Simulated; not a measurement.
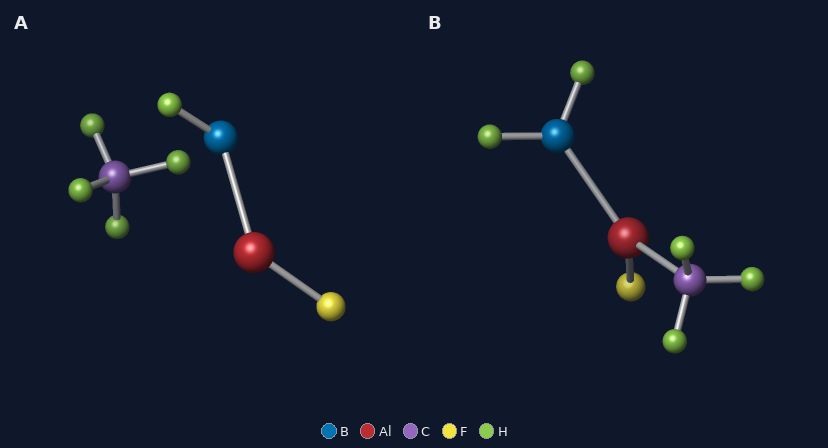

2 stationary structures of one formula. Geometries: PBE0-D4/def2-TZVP. Electronic energies: RHF-CCSD(T) (frozen core)/def2-TZVPP, without zero-point energy. No frequency run is at hand to confirm each as a minimum. Each is one conformer, not always the lowest.

Rank them by energy, lowest first.

B is lowest; A lies 256.9 kJ/mol above it.

Give E(B) − E(A) in kJ/mol at these levels too: B3LYP-D4/def2-TZVPP; RHF-CCSD(T) (frozen core)/def2-TZVPP; r2SCAN-D4/def2-TZVPP; ωB97M-V/def2-TZVPP; PBE0-D4/def2-TZVPP; PBE0-D4/def2-TZVP; PBE-D4/def2-TZVPP.

```
                               level  E(B) − E(A) (kJ/mol)
                 B3LYP-D4/def2-TZVPP                −260.5
RHF-CCSD(T) (frozen core)/def2-TZVPP                −256.9
                r2SCAN-D4/def2-TZVPP                −261.9
                  ωB97M-V/def2-TZVPP                −281.0
                  PBE0-D4/def2-TZVPP                −265.3
                   PBE0-D4/def2-TZVP                −265.6
                   PBE-D4/def2-TZVPP                −234.4
```

Cost: 14 timed runs behind this (inputs of 9 atoms) took 2 to 68 s of wall time each (median 3.9 s), on 2 threads of Arm Neoverse V2. Among them: PBE-D4/def2-TZVPP (2 runs), 2 to 2.1 s each; CCSD(T)/def2-TZVPP (2 runs), 61 to 68 s each. Each time covers all that its run computed. The hosts were shared, so the times are rough. The program was a development build.
